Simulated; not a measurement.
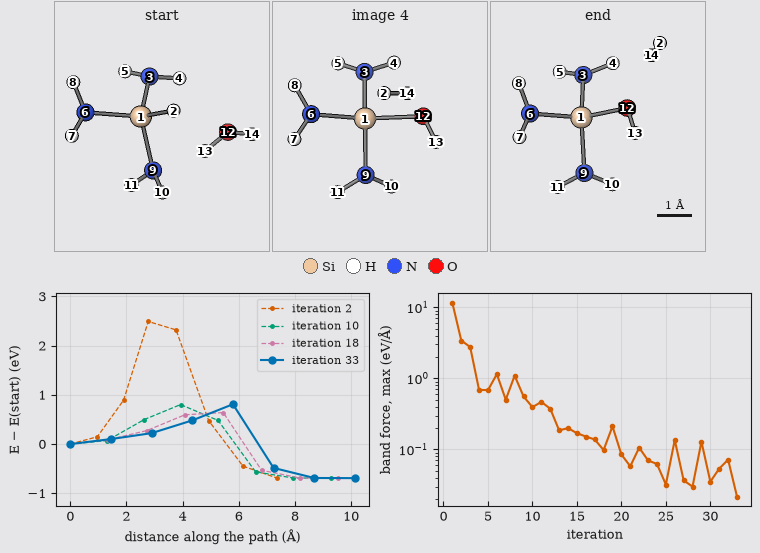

NEB run on SiN3H9O. Images are numbered from 0 (start) to 7 (end). The plot follows the band through its iterations. Style: ball-and-stick. Shown at a tilt.

The calculation used an electronic-structure code, RKS PBE0/6-31G*. Set-up: 6 movable images; no climbing image; force threshold 0.03 eV/Å; iteration limit 60; starting path through a guess of the saddle point.

Question: Judge this run.

Answer: The run is converged, with reservations. The band converged in 33 iterations. The largest component of the band force went from 12 to 0.022 eV/Å. No image climbed, so unless symmetry puts the highest image on the saddle point, the true maximum along this path can be higher. The first iteration put the highest image at 4.86 eV. The highest point, image 4, lies 0.81 eV above the start and 1.50 eV above the end; the end is at −0.69 eV relative to the start.

Cost: 3.6 min on 2 threads of AMD EPYC 9R45 96-Core Processor (Zen 5), on a shared host, peak memory 0.24 GiB.
